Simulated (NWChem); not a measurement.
# NMR shielding calculation, with input and output: CH3O (charge −1)

System: CH3O, charge −1.
Method: PBE/6-31G, RKS (NWChem 7.3.0).

The geometry comes from this level: PBE0-D4/def2-TZVPD.

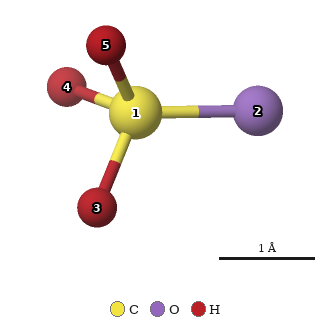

Figure 1. The structure (ball-and-stick view, seen at a tilt; atoms are numbered from 1 in the order of the input). Bond lengths as drawn: C–H 1.14 Å and C–O 1.33 Å.

## Input file
```
START m1
TITLE "CH3O"
memory stack 880 mb heap 220 mb global 1100 mb
charge -1

GEOMETRY units angstrom noautosym nocenter noautoz
load format xyz m1.xyz
END

BASIS spherical bse
* library 6-31G
END

DFT
xc xpbe96 cpbe96
grid fine
convergence energy 1e-08
maxiter 100
mulliken
noprint "final vectors analysis"
END

PROPERTY
shielding
END

TASK dft property
```

## File m1.xyz
```
5
CH3O
C      0.023600    -0.019000    -0.005800
O      1.039000    -0.838200    -0.254900
H     -1.013900    -0.475800    -0.098000
H     -0.049300     0.896000    -0.677200
H      0.000600     0.437000     1.035800
```

Launch command:
```bash
nwchem m1.nw > m1.out
```

## Output
```
Northwest Computational Chemistry Package (NWChem) 7.3.0
             --------------------------------------------------------

           Job information
           ---------------

    nwchem branch   = 7.3.0
    use scalapack   = T
    input           = m1.nw
    prefix          = m1.
    data base       = ./m1.db
    status          = startup
    nproc           =        1

           Memory information
           ------------------

    heap     =     28835836 doubles =      220.0 Mbytes
    stack    =    115343361 doubles =      880.0 Mbytes
    global   =    144179200 doubles =     1100.0 Mbytes (distinct from heap & stack)
    total    =    288358397 doubles =     2200.0 Mbytes
    verify   = yes
    hardfail = no

           Directory information
           ---------------------

  0 permanent = .
  0 scratch   = .

                                NWChem Input Module
                                -------------------

                                       CH3O
                                       ----

 Scaling coordinates for geometry "geometry" by  1.889725989
 (inverse scale =  0.529177249)

                             Geometry "geometry" -> ""
                             -------------------------

 Output coordinates in angstroms (scale by  1.889725989 to convert to a.u.)

  No.       Tag          Charge          X              Y              Z
 ---- ---------------- ---------- -------------- -------------- --------------
    1 C                    6.0000     0.02360000    -0.01900000    -0.00580000
    2 O                    8.0000     1.03900000    -0.83820000    -0.25490000
    3 H                    1.0000    -1.01390000    -0.47580000    -0.09800000
    4 H                    1.0000    -0.04930000     0.89600000    -0.67720000
    5 H                    1.0000     0.00060000     0.43700000     1.03580000

      Atomic Mass
      -----------

      C                 12.000000
      O                 15.994910
      H                  1.007825

 Effective nuclear repulsion energy (a.u.)      34.4689676373

            Nuclear Dipole moment (a.u.)
            ----------------------------
        X                 Y               Z
 ---------------- ---------------- ----------------
    13.9669647816   -11.2673022343    -3.4268291077

            XYZ format geometry
            -------------------
     5
 geometry
 C                     0.02360000    -0.01900000    -0.00580000
 O                     1.03900000    -0.83820000    -0.25490000
 H                    -1.01390000    -0.47580000    -0.09800000
 H                    -0.04930000     0.89600000    -0.67720000
 H                     0.00060000     0.43700000     1.03580000

 ==============================================================================
                                internuclear distances
 ------------------------------------------------------------------------------
       center one      |      center two      | atomic units |  angstroms
 ------------------------------------------------------------------------------
    2 O                |   1 C                |     2.50998  |     1.32822
    3 H                |   1 C                |     2.14929  |     1.13735
    4 H                |   1 C                |     2.14907  |     1.13724
    5 H                |   1 C                |     2.14914  |     1.13728
 ------------------------------------------------------------------------------
                         number of included internuclear distances:          4
 ==============================================================================

 ==============================================================================
                                 internuclear angles
 ------------------------------------------------------------------------------
        center 1       |       center 2       |       center 3       |  degrees
 ------------------------------------------------------------------------------
    2 O                |   1 C                |   3 H                |   115.75
    2 O                |   1 C                |   4 H                |   115.75
    2 O                |   1 C                |   5 H                |   115.75
    3 H                |   1 C                |   4 H                |   102.52
    3 H                |   1 C                |   5 H                |   102.52
    4 H                |   1 C                |   5 H                |   102.52
 ------------------------------------------------------------------------------
                            number of included internuclear angles:          6
 ==============================================================================

 Summary of "ao basis" -> "" (spherical)
 ------------------------------------------------------------------------------
       Tag                 Description            Shells   Functions and Types
 ---------------- ------------------------------  ------  ---------------------
 *                           6-31G                    on all atoms

  pbe96 is a nonlocal functional; adding pw91lda local functional.
                              NWChem Property Module
                              ----------------------

                                       CH3O

  itol2e modified to match energy
  convergence criterion.

                                 NWChem DFT Module
                                 -----------------

                                       CH3O

                      Basis "ao basis" -> "ao basis" (spherical)
                      -----
  [basis functions not shown]

 Summary of "ao basis" -> "ao basis" (spherical)
 ------------------------------------------------------------------------------
       Tag                 Description            Shells   Functions and Types
 ---------------- ------------------------------  ------  ---------------------
 C                           6-31G                   5        9   3s2p
 O                           6-31G                   5        9   3s2p
 H                           6-31G                   2        2   2s

 Summary of "ao basis" -> "ao basis" (spherical)
 ------------------------------------------------------------------------------
       Tag                 Description            Shells   Functions and Types
 ---------------- ------------------------------  ------  ---------------------
 C                           6-31G                   5        9   3s2p
 O                           6-31G                   5        9   3s2p
 H                           6-31G                   2        2   2s

  Caching 1-el integrals

            General Information
            -------------------
          SCF calculation type: DFT
          Wavefunction type:  closed shell.
          No. of atoms     :     5
          No. of electrons :    18
           Alpha electrons :     9
            Beta electrons :     9
          Charge           :    -1
          Spin multiplicity:     1
          Use of symmetry is: off; symmetry adaption is: off
          Maximum number of iterations: 100
          AO basis - number of functions:    24
                     number of shells:    16
          Convergence on energy requested:  1.00D-08
          Convergence on density requested:  1.00D-05
          Convergence on gradient requested:  5.00D-04

              XC Information
              --------------
          PerdewBurkeErnzerhof Exchange Functional  1.000
            Perdew 1991 LDA Correlation Functional  1.000 local
           PerdewBurkeErnz. Correlation Functional  1.000 non-local

             Grid Information
             ----------------
          Grid used for XC integration:  fine
          Radial quadrature: Mura-Knowles
          Angular quadrature: Lebedev.
          Tag              B.-S. Rad. Rad. Pts. Rad. Cut. Ang. Pts.
          ---              ---------- --------- --------- ---------
          C                   0.70       70           6.0       590
          O                   0.60       70           7.0       590
          H                   0.35       60           7.0       590
          Grid pruning is: on
          Number of quadrature shells:   320
          Spatial weights used:  Erf1

          Convergence Information
          -----------------------
          Convergence aids based upon iterative change in
          total energy or number of iterations.
          Levelshifting, if invoked, occurs when the
          HOMO/LUMO gap drops below (HL_TOL):  1.00D-02
          DIIS, if invoked, will attempt to extrapolate
          using up to (NFOCK): 10 stored Fock matrices.

                    Damping( 0%)  Levelshifting(0.5)       DIIS
                  --------------- ------------------- ---------------
          dE  on:    start            ASAP                start
          dE off:    2 iters        100 iters           100 iters

      Screening Tolerance Information
      -------------------------------
          Density screening/tol_rho:  1.00D-11
          AO Gaussian exp screening on grid/accAOfunc:  18
          CD Gaussian exp screening on grid/accCDfunc:  20
          XC Gaussian exp screening on grid/accXCfunc:  20
          Schwarz screening/accCoul:  1.00D-09

      Superposition of Atomic Density Guess
      -------------------------------------

 Sum of atomic energies:        -113.90930397

 Renormalizing density from      17.00 to     18

      Non-variational initial energy
      ------------------------------

 Total energy =    -118.650694
 1-e energy   =    -236.265821
 2-e energy   =      83.146159
 HOMO         =       0.128067
 LUMO         =       0.459535

   Time after variat. SCF:      0.1

     ---------------------------------------------
      Total Density - Mulliken Population Analysis
     ---------------------------------------------

    Atom       Charge   Shell Charges
 -----------   ------   -------------------------------------------------------
    1 C    6     5.52   2.00  0.60  1.42  0.59  0.92
    2 O    8     9.01   2.00  0.84  2.67  1.05  2.45
    3 H    1     1.15   0.51  0.64
    4 H    1     1.15   0.51  0.64
    5 H    1     1.15   0.51  0.64
   Time prior to 1st pass:      0.1

 Grid_pts file          = ./m1.gridpts.0
 Record size in doubles =  12289        No. of grid_pts per rec  =   3070
 Max. records in memory =     69        Max. recs in file   = *********

           Memory utilization after 1st SCF pass:
           Heap Space remaining (MW):        0.00                  54
          Stack Space remaining (MW):      115.34           115343060

   convergence    iter        energy       DeltaE   RMS-Dens  Diis-err    time
 ---------------- ----- ----------------- --------- --------- ---------  ------
 d= 0,ls=0.0,diis     1   -114.7567238224 -1.49D+02  6.15D-02  1.01D+00     0.2
 d= 0,ls=0.0,diis     2   -114.6588625305  9.79D-02  4.44D-02  1.86D+00     0.3
 d= 0,ls=0.0,diis     3   -114.8971011338 -2.38D-01  1.29D-02  1.44D-02     0.4
 d= 0,ls=0.0,diis     4   -114.8994293080 -2.33D-03  5.40D-03  1.93D-03     0.5
 d= 0,ls=0.0,diis     5   -114.8995297720 -1.00D-04  1.72D-03  2.05D-03     0.6
  Resetting Diis
 d= 0,ls=0.0,diis     6   -114.8997303319 -2.01D-04  7.87D-05  9.29D-07     0.7
 d= 0,ls=0.0,diis     7   -114.8997304834 -1.51D-07  5.44D-06  8.25D-10     0.8
 d= 0,ls=0.0,diis     8   -114.8997304830  4.02D-10  3.26D-06  4.92D-09     1.0

         Total DFT energy =     -114.899730482978
      One electron energy =     -230.121194710657
           Coulomb energy =       96.001079770776
    Exchange-Corr. energy =      -15.248583180370
 Nuclear repulsion energy =       34.468967637273

 Numeric. integr. density =       18.000000104261

     Total iterative time =      0.9s

     ---------------------------------------------
      Total Density - Mulliken Population Analysis
     ---------------------------------------------

    Atom       Charge   Shell Charges
 -----------   ------   -------------------------------------------------------
    1 C    6     6.08   2.00  0.69  2.06  0.53  0.81
    2 O    8     8.72   2.00  0.89  2.86  1.06  1.92
    3 H    1     1.07   0.54  0.53
    4 H    1     1.07   0.54  0.53
    5 H    1     1.07   0.54  0.53

     -------------------------------------------
      Total Density - Lowdin Population Analysis
     -------------------------------------------

    Atom       Charge   Shell Charges
 -----------   ------   -------------------------------------------------------
    1 C    6     6.15   1.99  0.56  1.83  0.44  1.33
    2 O    8     8.70   1.99  0.88  2.77  0.82  2.23
    3 H    1     1.05   0.55  0.50
    4 H    1     1.05   0.55  0.50
    5 H    1     1.05   0.55  0.50

 center of mass
 --------------
 x =   0.96446819 y =  -0.77804630 z =  -0.23662791

 moments of inertia (a.u.)
 ------------------
          33.282482651479          24.909040844543           7.574268381456
          24.909040844543          44.062360643278          -6.110972130192
           7.574268381456          -6.110972130192          62.300331129230

     Multipole analysis of the density
     ---------------------------------

     L   x y z        total         alpha         beta         nuclear
     -   - - -        -----         -----         ----         -------
     0   0 0 0     -1.000000     -9.000000     -9.000000     17.000000

     1   1 0 0     -1.266319     -7.616642     -7.616642     13.966965
     1   0 1 0      1.021754      6.144528      6.144528    -11.267302
     1   0 0 1      0.310685      1.868757      1.868757     -3.426829

     2   2 0 0    -15.208668    -24.870312    -24.870312     34.531956
     2   1 1 0      2.418375     12.871044     12.871044    -23.323713
     2   1 0 1      0.735451      3.914115      3.914115     -7.092778
     2   0 2 0    -14.161579    -19.299133    -19.299133     24.436688
     2   0 1 1     -0.593398     -3.157872     -3.157872      5.722346
     2   0 0 2    -12.390918     -9.875582     -9.875582      7.360247

          -----------------------------------------
          Chemical Shielding Tensors (GIAO, in ppm)
          -----------------------------------------

                                NWChem CPHF Module
                                ------------------

  scftype          =     RHF
  nclosed          =        9
  nopen            =        0
  variables        =      135
  # of vectors     =        3
  tolerance        = 0.10D-03
  level shift      = 0.00D+00
  max iterations   =       50
  max subspace     =       30

 SCF residual:    4.9143104304557448E-006

Iterative solution of linear equations
  No. of variables      135
  No. of equations        3
  Maximum subspace       30
        Iterations       50
       Convergence  1.0D-04
        Start time      1.6

   iter   nsub   residual    time
   ----  ------  --------  ---------
     1      3    1.61D-06       1.9

 Wrote CPHF data to ./m1.shieldcphf

 Calc. par tensor-> nonrel
      Atom:    1  C
        Diamagnetic
    249.6989     -4.5586     -1.3862
     -4.5586    247.7270      1.1178
     -1.3862      1.1178    244.3900

        Paramagnetic
    -97.2157    -42.7531    -12.9994
    -42.7531   -115.7251     10.4928
    -12.9994     10.4928   -147.0350

        Total Shielding Tensor
    152.4832    -47.3116    -14.3856
    -47.3116    132.0019     11.6107
    -14.3856     11.6107     97.3550

           isotropic =     127.2800
          anisotropy =     100.3491

          Principal Components and Axis System
                 1           2           3
              194.1794     93.8369     93.8237

      1         0.7645      0.6390     -0.0849
      2        -0.6167      0.6868     -0.3847
      3        -0.1875      0.3465      0.9191

      Atom:    2  O
        Diamagnetic
    411.0723    -18.7042     -5.6875
    -18.7042    402.9783      4.5886
     -5.6875      4.5886    389.2833

        Paramagnetic
   -197.6391    131.0194     39.8367
    131.0194   -140.9743    -32.1304
     39.8367    -32.1304    -45.0504

        Total Shielding Tensor
    213.4332    112.3152     34.1492
    112.3152    262.0040    -27.5418
     34.1492    -27.5418    344.2329

           isotropic =     273.2234
          anisotropy =     119.1147

          Principal Components and Axis System
                 1           2           3
              352.6332    352.6047    114.4322

      1         0.6378     -0.0940      0.7644
      2         0.6812     -0.3944     -0.6168
      3         0.3595      0.9141     -0.1875

      Atom:    3  H
        Diamagnetic
     38.2464      4.3003      0.6913
      4.3003     25.0975      0.5939
      0.6913      0.5939     22.5527

        Paramagnetic
     -5.0977     -4.0519     -0.9195
     -4.0519     -1.2453     -0.3792
     -0.9195     -0.3792      0.5360

        Total Shielding Tensor
     33.1487      0.2484     -0.2283
      0.2484     23.8522      0.2147
     -0.2283      0.2147     23.0887

           isotropic =      26.6966
          anisotropy =       9.6956

          Principal Components and Axis System
                 1           2           3
               33.1603     23.9049     23.0245

      1         0.9994     -0.0195      0.0281
      2         0.0262      0.9656     -0.2589
      3        -0.0221      0.2595      0.9655

      Atom:    4  H
        Diamagnetic
     23.8666     -2.6374      0.8252
     -2.6374     34.4560     -7.3329
      0.8252     -7.3329     27.5812

        Paramagnetic
      1.0802     -0.6241      0.0827
     -0.6241     -3.9930      4.2651
      0.0827      4.2651     -2.8967

        Total Shielding Tensor
     24.9468     -3.2615      0.9079
     -3.2615     30.4630     -3.0678
      0.9079     -3.0678     24.6845

           isotropic =      26.6981
          anisotropy =       9.6946

          Principal Components and Axis System
                 1           2           3
               33.1612     23.9060     23.0271

      1        -0.3788     -0.7277      0.5718
      2         0.8565     -0.0416      0.5145
      3        -0.3506      0.6847      0.6390

      Atom:    5  H
        Diamagnetic
     23.7245     -1.5460     -1.4807
     -1.5460     26.3359      6.7102
     -1.4807      6.7102     35.8411

        Paramagnetic
      1.0339     -0.6242     -0.7750
     -0.6242     -0.0412     -2.5846
     -0.7750     -2.5846     -6.8009

        Total Shielding Tensor
     24.7584     -2.1702     -2.2557
     -2.1702     26.2947      4.1256
     -2.2557      4.1256     29.0401

           isotropic =      26.6977
          anisotropy =       9.6949

          Principal Components and Axis System
                 1           2           3
               33.1610     23.9056     23.0266

      1        -0.3467      0.7644      0.5436
      2         0.5612     -0.2954      0.7732
      3         0.7516      0.5731     -0.3265

 Task  times  cpu:        1.9s     wall:        1.9s
 Total times  cpu:        1.9s     wall:        1.9s
```

## Summary

- outcome: converged
- total energy: −114.899730 hartree
- basis functions: 24
- isotropic shielding, C: 127.3 ppm
- isotropic shielding, O: 273.2 ppm
- isotropic shielding, H: 26.7 ppm
- hardware: 1 thread of AMD EPYC (Zen 4), 16 GiB of memory available, shared host
- wall time: 2.5 s
- peak memory: 0.11 GiB
